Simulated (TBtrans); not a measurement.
# Conductance against thickness: layers of Rh in Ag(111), on the host's sites

Runs of layers of Rh in Ag(111), on the host's sites, by PBE in SIESTA and TBtrans, DZP basis; each point is a run of its own. The atoms stand where they were built, without relaxation. Both spins are treated alike.

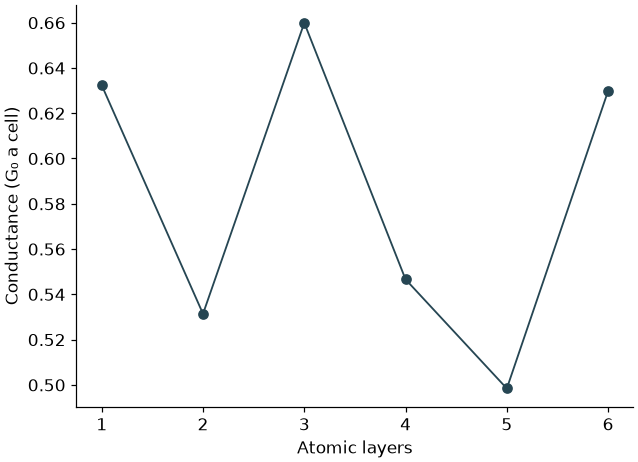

With one layer the conductance is 0.632 G₀ a cell, with six it is 0.630. It rises and falls from point to point rather than steadily; interference in the film and the limited mesh of k-points can both do that. In the plane the film is squeezed or stretched to the host's lattice.

```
Atomic layers  Conductance (G₀ a cell)
            1                    0.632
            2                    0.531
            3                    0.660
            4                    0.547
            5                    0.498
            6                    0.630
```

Values given without a source come from calculations.

Wall times in the study that this comes from, which may hold more runs than are used here (TBtrans, transmission, PBE, k-mesh 10×10×2, basis DZP, transverse mesh 18×18), all on 4 MPI ranks of Arm Neoverse V1, shared host:

| formula | atoms | wall time |
| --- | --- | --- |
| Ag14Rh | 15 | 56 s |
| Ag13Rh2 | 15 | 55 s |
| Ag4Rh | 15 | 56 s |
| Ag7Rh2 | 18 | 60 s |
| Ag13Rh5 | 18 | 61 s |
| Ag2Rh | 18 | 61 s |

Each time is that of one step. Some steps read the files of earlier runs, which need not all be listed here.
